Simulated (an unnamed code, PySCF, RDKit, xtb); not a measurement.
# Which structure has the formula C2FNaO?, part 2 of 2

Only the formula C2FNaO is given. Aim: find the structure of lowest free energy at 298.15 K, then its properties.

xtb, the unnamed code and PySCF; isolated molecules.

**10. c560b at CCSD(T)/def2-TZVPP**

input.yaml

```yaml
crystal:
  periodic: [false, false, false]
  atoms:
    - symbol: C
      position_ang: [-2.442628, -0.572171, 1.834883]
    - symbol: C
      position_ang: [-1.561932, -0.320203, 0.934211]
    - symbol: F
      position_ang: [-0.368506, 0.295655, 0.935187]
    - symbol: Na
      position_ang: [-3.369564, -1.494297, -0.140973]
    - symbol: O
      position_ang: [-3.495397, -1.019074, 2.263061]
basis:
  gaussian: {orbitals: def2-TZVPP}
correlation: {method: ccsd_t, frozen_orbitals: {F: 1, C: 1, Na: 1, O: 1}}
```

On the command line:

```
$ dft run input.yaml --threads 1 --pin off --max-ram 2610MiB --events-out events.jsonl --progress --plain --runs-dir runs
```

What it wrote, shortened:

```text
Warning: RAYON_NUM_THREADS=1 ignored (pool sized by the plan → 1); use --threads N
Functional definition: HF
  name "HF"
[...]
1104 factors; integrals over basis functions are off by at most 6.6e-4 eV
[...]
mean field -11208.70005819 eV, -411.9121296089 hartree, gradient 2.2e-6 eV, S^2 0.000000; 0 other end points of the search recorded, 0 dependent functions left out
5 core orbitals not correlated: weight in the atoms' cores, before any rotation towards them, 1.000 or more for the frozen orbitals, at most 0.000 for the correlated occupied ones
reference -11208.70005819 eV, -411.9121296089 hartree; 15, 15 occupied and 136, 136 virtual orbitals, 1104 factors
second order -26.07134527 eV of doubles, -0.00000000 eV of singles
cycle   1  -25.31103058 eV  change    7.6e-1 eV  update   1.4e-1
[...]
cycle  12  -26.12136080 eV  change   -2.8e-5 eV  update   1.5e-5
perturbative correction -1.10483597 eV, -0.0406019731 hartree
Total energy: -11235.92625496 eV, -412.9126738856 hartree
```

Run time: 3.1 min. Hardware: 1 thread of AMD EPYC (Zen 3), shared host; peak memory 1.4 GiB.

**11. The ranking**

Energies in kcal/mol from c560b; G adds the thermal terms to the CCSD(T)/def2-TZVPP energy. The columns left of the relaxed level are at the tight-binding geometries.

| label | SMILES | spin | GFN2-xTB | HF/STO-3G | r2SCAN-D4/def2-SVP | PBE0-D3(BJ)/pcseg-1 | HF/def2-TZVPP | MP2/def2-TZVPP | CCSD(T)/def2-TZVPP | G | share at equilibrium | T1 |
| --- | --- | --- | --- | --- | --- | --- | --- | --- | --- | --- | --- | --- |
| c560b | [F][C]1[C]2[O][Na]12 ‡ | singlet | 0.0 | 0.0 | 0.0 | 0.0 | 0.0 | 0.0 | 0.0 | 0.0 | 86.8 % | 0.018 |
| c669 | [O][C][C]1[F][Na]1 ‡ | singlet | 0.9 | 3.7 | -0.9 | -0.2 | -1.5 | 3.0 | 1.7 | 1.1 | 13.2 % | 0.017 |
| c891a | FC#C[O][Na] | singlet | 1.6 | 3.0 | 5.8 | 7.2 | 3.3 | 7.9 | 9.0 | 8.2 | < 0.1 % | 0.014 |

‡ marks the bonded skeleton alone, with all bonds drawn single: no Lewis structure was assigned that passes a check against the bond lengths.

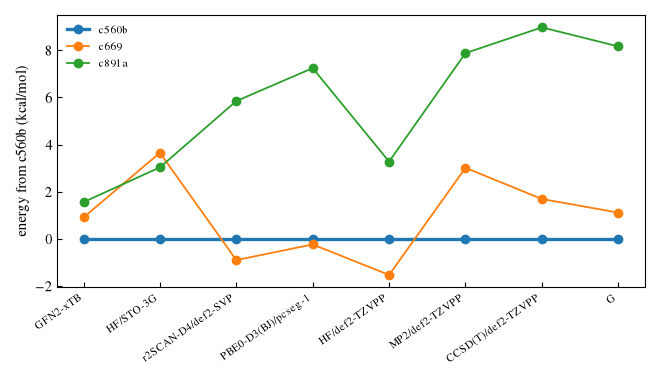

The finalists at each level, measured from c560b.

Lowest found: c560b, `[F][C]1[C]2[O][Na]12` ‡, a singlet of point group Cs. Bond lengths: C1–C2 1.285 Å, C2–F3 1.343 Å, C1–Na4 2.369 Å, C2–Na4 2.409 Å, C1–O5 1.221 Å, Na4–O5 2.454 Å. Angles: C1–C2–F3 134.3°, C1–C2–Na4 72.7°, F3–C2–Na4 153.0°, C2–C1–Na4 76.1°, C2–C1–O5 155.3°, Na4–C1–O5 79.2°, C1–Na4–C2 31.2°, C1–Na4–O5 29.3°, C2–Na4–O5 60.4°, C1–O5–Na4 71.5°.

```xyz
5

C    -2.4426   -0.5722    1.8349
C    -1.5619   -0.3202    0.9342
F    -0.3685    0.2957    0.9352
Na   -3.3696   -1.4943   -0.1410
O    -3.4954   -1.0191    2.2631
```

‡ marks the bonded skeleton alone, with all bonds drawn single: no Lewis structure was assigned that passes a check against the bond lengths.

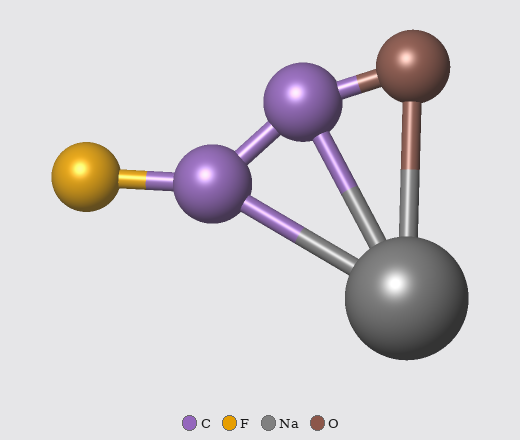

The lowest structure found, seen from a chosen angle (carbon purple, fluorine amber, sodium grey, oxygen brown).

**12. Density, orbitals and dipole (PBE0/def2-TZVPD)**

input.yaml

```yaml
crystal:
  periodic: [false, false, false]
  atoms:
    - {symbol: C, position_ang: [-2.442628, -0.572171, 1.834883]}
    - {symbol: C, position_ang: [-1.561932, -0.320203, 0.934211]}
    - {symbol: F, position_ang: [-0.368506, 0.295655, 0.935187]}
    - {symbol: Na, position_ang: [-3.369564, -1.494297, -0.140973]}
    - {symbol: O, position_ang: [-3.495397, -1.019074, 2.263061]}
basis:
  gaussian: {orbitals: def2-TZVPD}
output: {forces: true, orbitals: {seedname: orbitals}}
hamiltonian: {xc: pbe0}
```

On the command line:

```
$ dft run input.yaml --threads 1 --pin off --max-ram 2610MiB --events-out events.jsonl --progress --plain --runs-dir runs
```

What it wrote, shortened:

```text
Warning: RAYON_NUM_THREADS=1 ignored (pool sized by the plan → 1); use --threads N
Functional definition: PBE0
  name "PBE0"
[...]
1059 factors; their error is unknown
[...]
mean field -11244.93603689 eV, -413.2437772642 hartree, gradient 2.6e-5 eV, S^2 0.000000; 0 other end points of the search recorded, 0 dependent functions left out
[...]
reference -11244.93608795 eV, -413.2437791408 hartree; 20, 20 occupied and 169, 169 virtual orbitals, 1059 factors
Total energy: -11244.93608795 eV, -413.2437791408 hartree
Atom 0 at    -2.442628    -0.572171     1.834883 Å, force    -0.200494    -0.188877    -0.380057 eV/Å
Atom 1 at    -1.561932    -0.320203     0.934211 Å, force    -0.024495     0.055309     0.302432 eV/Å
Atom 2 at    -0.368506     0.295655     0.935187 Å, force    -0.214415    -0.111795    -0.005365 eV/Å
Atom 3 at    -3.369564    -1.494297    -0.140973 Å, force     0.090440     0.078508     0.141764 eV/Å
Atom 4 at    -3.495397    -1.019074     2.263061 Å, force     0.348964     0.166855    -0.058775 eV/Å
Dipole moment:    -0.823289    -0.681616    -1.143382 e Å
```

Run time: 14 s. Hardware: 1 thread of AMD EPYC (Zen 3), shared host.

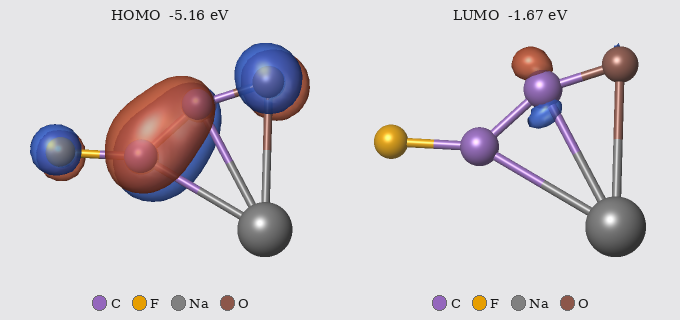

Frontier orbitals of this run, surfaces at ±0.2 Å^-3/2.

**13. Frequencies after a tight-binding relaxation (GFN2-xTB)**

start.xyz

```xyz
5
c560b
C     -2.442628    -0.572171     1.834883
C     -1.561932    -0.320203     0.934211
F     -0.368506     0.295655     0.935187
Na    -3.369564    -1.494297    -0.140973
O     -3.495397    -1.019074     2.263061
```

On the command line:

```
$ xtb start.xyz --gfn 2 --ohess tight
```

What it wrote, shortened:

```text
* xtb version 6.7.1
[...]
          :  # basis functions                  20          :
[...]
          :  # electrons                        22          :
[...]
          :  Hamiltonian                  GFN2-xTB          :
[...]
          :  net charge                          0          :
          :  unpaired electrons                  0          :
[...]
   *** convergence criteria satisfied after 29 iterations ***
[...]
   *** GEOMETRY OPTIMIZATION CONVERGED AFTER 11 ITERATIONS ***
[...]
   *** convergence criteria satisfied after 3 iterations ***
[...]
         ::                     SUMMARY                     ::
         :::::::::::::::::::::::::::::::::::::::::::::::::::::
         :: total energy             -13.240464820703 Eh    ::
         :: gradient norm              0.000401264399 Eh/a0 ::
         :: HOMO-LUMO gap              0.266062355559 eV    ::
         ::.................................................::
         :: SCC energy               -13.373682546305 Eh    ::
         :: -> isotropic ES            0.105814970943 Eh    ::
         :: -> anisotropic ES          0.008119048261 Eh    ::
         :: -> anisotropic XC         -0.002617297235 Eh    ::
         :: -> dispersion             -0.001949936269 Eh    ::
         :: repulsion energy           0.133217725602 Eh    ::
         :: add. restraining           0.000000000000 Eh    ::
         :: total charge               0.000000000001 e     ::
         :::::::::::::::::::::::::::::::::::::::::::::::::::::
[...]
        11        1.9884           -0.3282368              -8.9318 (HOMO)
        12        0.0116           -0.3184595              -8.6657 (LUMO)
[...]
     #   Z          covCN         q      C6AA      α(0)
     1   6 C        2.592     0.097    25.856     8.315
     2   6 C        2.429    -0.082    30.565     9.017
     3   9 F        0.784    -0.225    11.495     4.005
     4  11 Na       2.075     0.716    67.979    26.682
     5   8 O        1.512    -0.507    23.157     6.490
[...]
          | TOTAL ENERGY              -13.240464820700 Eh   |
          | TOTAL ENTHALPY            -13.219712663482 Eh   |
          | TOTAL FREE ENERGY         -13.255779823002 Eh   |
          | GRADIENT NORM               0.000401154492 Eh/α |
[...]
```

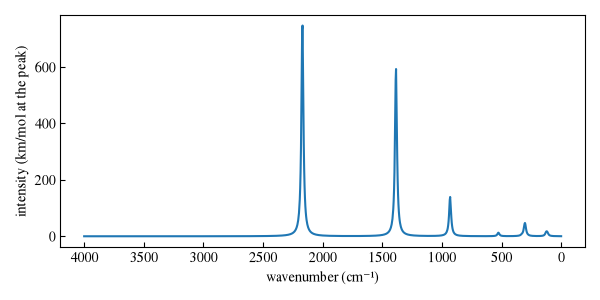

Harmonic infrared spectrum, unscaled, lines broadened by 10 cm⁻¹.

**14. Electronic excitations (TD-PBE0/def2-SVPD)**

An in-house driver calls PySCF's response routines at TD-PBE0/def2-SVPD; it has no typed input.

What it wrote:

```text
coarse grid: 5968 points
cycle   1  E = -412.7669210072  dE =  6.499e-01  |g| = 6.617e-01  |ddm| = 2.866e+00
cycle   2  E = -412.4170536101  dE =  3.499e-01  |g| = 1.460e+00  |ddm| = 1.719e+00
cycle   3  E = -412.8376867194  dE = -4.206e-01  |g| = 2.536e-01  |ddm| = 1.325e+00
cycle   4  E = -412.8509351539  dE = -1.325e-02  |g| = 1.128e-01  |ddm| = 3.573e-01
cycle   5  E = -412.8537993772  dE = -2.864e-03  |g| = 3.016e-02  |ddm| = 1.445e-01
cycle   6  E = -412.8540314823  dE = -2.321e-04  |g| = 7.311e-03  |ddm| = 4.451e-02
cycle   7  E = -412.8540427853  dE = -1.130e-05  |g| = 2.601e-03  |ddm| = 8.515e-03
cycle   8  E = -412.8540440916  dE = -1.306e-06  |g| = 3.428e-04  |ddm| = 2.446e-03
final grid: 56544 points
cycle   9  E = -412.9056321273  dE =  4.373e-07  |g| = 9.342e-03  |ddm| = 3.653e-02
cycle  10  E = -412.9055502161  dE =  8.191e-05  |g| = 2.158e-02  |ddm| = 2.571e-02
cycle  11  E = -412.9056482257  dE = -9.801e-05  |g| = 2.478e-03  |ddm| = 1.924e-02
cycle  12  E = -412.9056497552  dE = -1.529e-06  |g| = 1.845e-04  |ddm| = 2.520e-03
cycle  13  E = -412.9056497609  dE = -5.679e-09  |g| = 9.516e-05  |ddm| = 3.733e-04
cycle  14  E = -412.9056497629  dE = -1.978e-09  |g| = 2.826e-05  |ddm| = 1.229e-04
cycle  15  E = -412.9056497631  dE = -1.814e-10  |g| = 8.395e-06  |ddm| = 4.253e-05
converged SCF energy = -412.9056497631

Static polarisability (au): isotropic 39.855, principal 29.625 35.577 54.361

Singlet excitations
state   eV       nm        f      main configurations
  1   2.3266    532.9   0.00604   H->L 0.90, H->L+1 0.09
  2   3.3731    367.6   0.00225   H->L+1 0.82, H->L 0.10
  3   3.5001    354.2   0.05167   H-1->L 0.99
  4   4.3843    282.8   0.00986   H->L+2 0.96
  5   4.5540    272.3   0.00089   H->L+3 0.97
  6   4.9377    251.1   0.05238   H-1->L+1 0.87
  7   5.2010    238.4   0.00679   H->L+4 0.79
  8   5.3369    232.3   0.01821   H-1->L+2 0.94

Triplet excitations (Tamm-Dancoff, eV): 2.0957 2.9008 3.0409
```

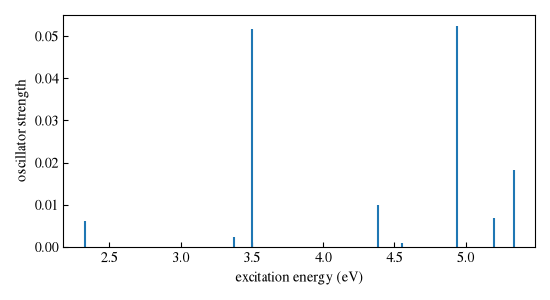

Vertical excitations as sticks.

The roots found:

| excited state | energy (eV) | strength |
| --- | --- | --- |
| 1 | 2.327 | 0.0060 |
| 2 | 3.373 | 0.0022 |
| 3 | 3.500 | 0.0517 |
| 4 | 4.384 | 0.0099 |
| 5 | 4.554 | 0.0009 |
| 6 | 4.938 | 0.0524 |
| 7 | 5.201 | 0.0068 |
| 8 | 5.337 | 0.0182 |

**15. NMR shieldings (GIAO PBE0/pcSseg-1)**

An in-house driver calls PySCF's response routines at GIAO PBE0/pcSseg-1; it has no typed input.

What it wrote:

```text
coarse grid: 5968 points
cycle   1  E = -412.9678264337  dE =  6.820e-01  |g| = 7.074e-01  |ddm| = 2.168e+00
cycle   2  E = -412.6178376820  dE =  3.500e-01  |g| = 1.497e+00  |ddm| = 1.666e+00
cycle   3  E = -413.0396436112  dE = -4.218e-01  |g| = 2.912e-01  |ddm| = 1.371e+00
cycle   4  E = -413.0571878341  dE = -1.754e-02  |g| = 1.116e-01  |ddm| = 3.189e-01
cycle   5  E = -413.0597561130  dE = -2.568e-03  |g| = 3.617e-02  |ddm| = 1.093e-01
cycle   6  E = -413.0600743242  dE = -3.182e-04  |g| = 7.919e-03  |ddm| = 3.387e-02
cycle   7  E = -413.0600875723  dE = -1.325e-05  |g| = 2.847e-03  |ddm| = 6.602e-03
cycle   8  E = -413.0600890050  dE = -1.433e-06  |g| = 3.365e-04  |ddm| = 1.832e-03
final grid: 56544 points
cycle   9  E = -413.1073800406  dE = -8.680e-07  |g| = 1.026e-02  |ddm| = 1.502e-02
cycle  10  E = -413.1072914785  dE =  8.856e-05  |g| = 2.300e-02  |ddm| = 2.507e-02
cycle  11  E = -413.1073975620  dE = -1.061e-04  |g| = 2.878e-03  |ddm| = 1.906e-02
cycle  12  E = -413.1073994370  dE = -1.875e-06  |g| = 5.498e-04  |ddm| = 2.562e-03
cycle  13  E = -413.1073994892  dE = -5.223e-08  |g| = 9.221e-05  |ddm| = 4.278e-04
cycle  14  E = -413.1073994910  dE = -1.791e-09  |g| = 4.194e-05  |ddm| = 1.067e-04
cycle  15  E = -413.1073994913  dE = -3.267e-10  |g| = 9.212e-06  |ddm| = 2.744e-05
converged SCF energy = -413.1073994913

GIAO shielding tensors (ppm)
atom      isotropic    diamagn.    paramagn.     s11        s22        s33       span
  0 C       32.874     258.947    -226.073    -64.050     -4.627    167.299    231.348
  1 C      137.931     252.120    -114.189     33.892     72.847    307.054    273.162
  2 F      509.059     472.273      36.786    444.413    483.818    598.946    154.533
  3 Na     583.629     627.216     -43.587    558.231    589.671    602.984     44.753
  4 O      147.839     402.518    -254.679     31.487    107.051    304.979    273.492
```

Isotropic shieldings (absolute, not shifts):

| atoms | shielding (ppm) |
| --- | --- |
| C1 | 32.9 |
| C2 | 137.9 |
| F3 | 509.1 |
| Na4 | 583.6 |
| O5 | 147.8 |

**16. The cation at the same geometry (PBE0/def2-TZVPD)**

input.yaml, as its differences from that of step 12:

```diff
@@ -9,4 +9,9 @@
 basis:
-  gaussian: {orbitals: def2-TZVPD}
-output: {forces: true, orbitals: {seedname: orbitals}}
-hamiltonian: {xc: pbe0}
+  gaussian:
+    orbitals: def2-TZVPD
+total_charge: 1
+magnetization:
+  spin_polarized: true
+  initial_magnetization: 1
+hamiltonian:
+  xc: {name: PBE0}
```

On the command line:

```
$ dft run input.yaml --threads 1 --pin off --max-ram 2610MiB --events-out events.jsonl --progress --plain --runs-dir runs
```

What it wrote:

```text
Warning: RAYON_NUM_THREADS=1 ignored (pool sized by the plan → 1); use --threads N
Functional definition: PBE0
  name "PBE0"
  parameter a = 0.25
  parameter kappa = 0.804
  parameter beta = 0.06672455060314922
  exchange = (1 - a)*pbe_x(kappa = kappa, mu = beta*pi^2/3) + a*exact_x
  correlation = pbe_c(beta = beta)
1059 factors; their error is unknown
mean field evaluation 1: about -11230.3146 eV, gradient 4.7e1 eV
mean field evaluation 2: about -11216.9555 eV, gradient 7.6e1 eV
mean field evaluation 4: about -11237.2103 eV, gradient 5.4e0 eV
mean field evaluation 8: about -11237.3047 eV, gradient 1.3e-1 eV
mean field evaluation 16: about -11237.3550 eV, gradient 3.9e-3 eV
mean field evaluation 32: about -11237.2115 eV, gradient 1.5e0 eV
mean field -11237.35501902 eV, -412.9651799961 hartree, gradient 2.1e-5 eV, S^2 0.759991; 2 other end points of the search recorded, 0 dependent functions left out
reference -11237.35505564 eV, -412.9651813419 hartree; 20, 19 occupied and 169, 170 virtual orbitals, 1059 factors
Total energy: -11237.35505564 eV, -412.9651813419 hartree
```

Wall time 41 s (1 thread of AMD EPYC (Zen 3), shared host); peak memory 0.48 GiB.

Difference from the parent: 7.58 eV.

**17. The anion at the same geometry (PBE0/def2-TZVPD)**

input.yaml, as its differences from that of step 16:

```diff
@@ -9,9 +9,6 @@
 basis:
-  gaussian:
-    orbitals: def2-TZVPD
-total_charge: 1
-magnetization:
-  spin_polarized: true
-  initial_magnetization: 1
-hamiltonian:
-  xc: {name: PBE0}
+  gaussian: {orbitals: def2-TZVPD}
+total_charge: -1
+magnetization: {spin_polarized: true, initial_magnetization: 1}
+hamiltonian: {xc: {name: PBE0}}
+scf: {lower_state_search: off}
```

On the command line:

```
$ dft run input.yaml --threads 1 --pin off --max-ram 2610MiB --events-out events.jsonl --progress --plain --runs-dir runs
```

What it wrote, shortened:

```text
Warning: RAYON_NUM_THREADS=1 ignored (pool sized by the plan → 1); use --threads N
Functional definition: PBE0
  name "PBE0"
[...]
1059 factors; their error is unknown
[...]
mean field -11245.66239144 eV, -413.2704703015 hartree, gradient 4.5e-6 eV, S^2 0.750963; 0 other end points of the search recorded, 0 dependent functions left out
reference -11245.66247355 eV, -413.2704733191 hartree; 21, 20 occupied and 168, 169 virtual orbitals, 1059 factors
Total energy: -11245.66247355 eV, -413.2704733191 hartree
Checks for a lower state left out: stability, starts, cluster_reference, orbital_swaps, neighbouring_geometries, increment
```

Run time: 19 s. Hardware: 1 thread of AMD EPYC (Zen 3), shared host; peak memory 0.43 GiB.

Parent less the species with the added electron: 0.73 eV.

**18. The triplet at the same geometry (PBE0/def2-TZVPD)**

input.yaml

```yaml
crystal:
  periodic: [false, false, false]
  atoms:
    - symbol: C
      position_ang: [-2.442628, -0.572171, 1.834883]
    - symbol: C
      position_ang: [-1.561932, -0.320203, 0.934211]
    - symbol: F
      position_ang: [-0.368506, 0.295655, 0.935187]
    - symbol: Na
      position_ang: [-3.369564, -1.494297, -0.140973]
    - symbol: O
      position_ang: [-3.495397, -1.019074, 2.263061]
basis:
  gaussian:
    orbitals: def2-TZVPD
total_charge: 0
magnetization:
  spin_polarized: true
  initial_magnetization: 2
hamiltonian:
  xc: pbe0
```

On the command line:

```
$ dft run input.yaml --threads 1 --pin off --max-ram 2610MiB --events-out events.jsonl --progress --plain --runs-dir runs
```

What it wrote:

```text
Warning: RAYON_NUM_THREADS=1 ignored (pool sized by the plan → 1); use --threads N
Functional definition: PBE0
  name "PBE0"
  parameter a = 0.25
  parameter kappa = 0.804
  parameter beta = 0.06672455060314922
  exchange = (1 - a)*pbe_x(kappa = kappa, mu = beta*pi^2/3) + a*exact_x
  correlation = pbe_c(beta = beta)
1059 factors; their error is unknown
mean field evaluation 1: about -11237.7087 eV, gradient 3.3e1 eV
mean field evaluation 2: about -11228.9567 eV, gradient 5.2e1 eV
mean field evaluation 4: about -11242.5524 eV, gradient 6.1e0 eV
mean field evaluation 8: about -11242.7715 eV, gradient 2.0e-1 eV
mean field evaluation 16: about -11242.8225 eV, gradient 1.5e-3 eV
mean field evaluation 32: about -11242.6702 eV, gradient 1.1e0 eV
mean field -11242.82251588 eV, -413.1661067998 hartree, gradient 3.0e-5 eV, S^2 2.010643; 2 other end points of the search recorded, 0 dependent functions left out
reference -11242.82257305 eV, -413.1661089007 hartree; 21, 19 occupied and 168, 170 virtual orbitals, 1059 factors
Total energy: -11242.82257305 eV, -413.1661089007 hartree
```

Run time: 72 s. Hardware: 1 thread of AMD EPYC (Zen 3), shared host; peak memory 0.66 GiB.

It lies 2.11 eV above the singlet.

**19. Stability of the closed-shell solution (PBE0/def2-SVP)**

input.xyz

```xyz
5

C     -2.442628    -0.572171     1.834883
C     -1.561932    -0.320203     0.934211
F     -0.368506     0.295655     0.935187
Na    -3.369564    -1.494297    -0.140973
O     -3.495397    -1.019074     2.263061
```

input.py

```python
from pyscf import gto, dft

molecule = gto.M(
    atom='input.xyz',
    verbose=3,
    max_memory=1860,
    charge=0,
    basis='def2-svp',
)

myscf = dft.RKS(molecule)
myscf.xc = 'pbe0'
myscf = myscf.density_fit(auxbasis='def2-universal-jkfit')
myscf.max_cycle = 100
myscf.grids.level = 3
myscf.kernel()
if not myscf.converged:
    myscf = myscf.newton().run(myscf.mo_coeff, myscf.mo_occ)

e_final = myscf.e_tot
print('E(%s) = %.9f' % ('PBE0', e_final))
mo_i, mo_e, stable_i, stable_e = myscf.stability(internal=True, external=True, return_status=True)
print('stable: internal', stable_i, 'external', stable_e)
```

On the command line:

```
$ OMP_NUM_THREADS=1 python input.py
```

What it wrote:

```text
converged SCF energy = -412.883457278203
E(PBE0) = -412.883457278
<class 'pyscf.df.df_jk.DFRKS'> wavefunction is stable in the internal stability analysis
<class 'pyscf.df.df_jk.DFRKS'> wavefunction is stable in the real -> complex stability analysis
<class 'pyscf.df.df_jk.DFRKS'> wavefunction is stable in the RHF/RKS -> UHF/UKS stability analysis
stable: internal True external True
```

**20. Outcome**

This closing draws on all 2 parts.

| quantity | value |
| --- | --- |
| lowest structure found | [F][C]1[C]2[O][Na]12 ‡, singlet, Cs |
| next finalist | [O][C][C]1[F][Na]1 ‡, singlet, 1.1 kcal/mol higher in G |
| share at equilibrium, among the finalists | 86.8 % |
| funnel | 36 starts, 18 minima at GFN2-xTB, 9 screening runs, 5 relaxed, 3 ranked |
| harmonic wavenumbers, lowest and highest (PBE0-D3(BJ)/pcseg-1) | 89 and 2064 cm⁻¹ |
| rotational constants, same geometry | 0.2552, 0.1044, 0.07407 cm⁻¹ |
| dipole moment (PBE0/def2-TZVPD) | 7.52 D |
| HOMO energy (PBE0/def2-TZVPD) | -5.16 eV |
| LUMO energy (PBE0/def2-TZVPD) | -1.67 eV |
| HOMO–LUMO gap (PBE0/def2-TZVPD) | 3.50 eV |
| lowest excitation (TD-PBE0/def2-SVPD) | 2.33 eV (f = 0.006) |
| strongest of the states computed, same level | 4.94 eV (f = 0.052) |
| lowest triplet excitation, same level, Tamm-Dancoff | 2.10 eV |
| vertical ionisation energy | 7.58 eV |
| vertical electron affinity | 0.73 eV |
| vertical triplet less singlet | +2.11 eV |

**Reading.** The search ends on `[F][C]1[C]2[O][Na]12` ‡. The next finalist is drawn with the same bonds, or is the same ion pair with the metal elsewhere. At 1.1 kcal/mol the two aren't resolved. GFN2-xTB, HF/STO-3G and MP2/def2-TZVPP already put its bonding pattern lowest among the structures in one piece; r2SCAN-D4/def2-SVP, PBE0-D3(BJ)/pcseg-1 and HF/def2-TZVPP favour the singlet [O][C][C]1[F][Na]1 ‡. The search is not exhaustive (a finite list of starts, one conformer a finalist), so a lower isomer can't be ruled out. Bonds to the alkali or alkaline-earth atom are largely ionic, and its place along soft bends is ill-defined.

‡ marks the bonded skeleton alone, with all bonds drawn single: no Lewis structure was assigned that passes a check against the bond lengths.
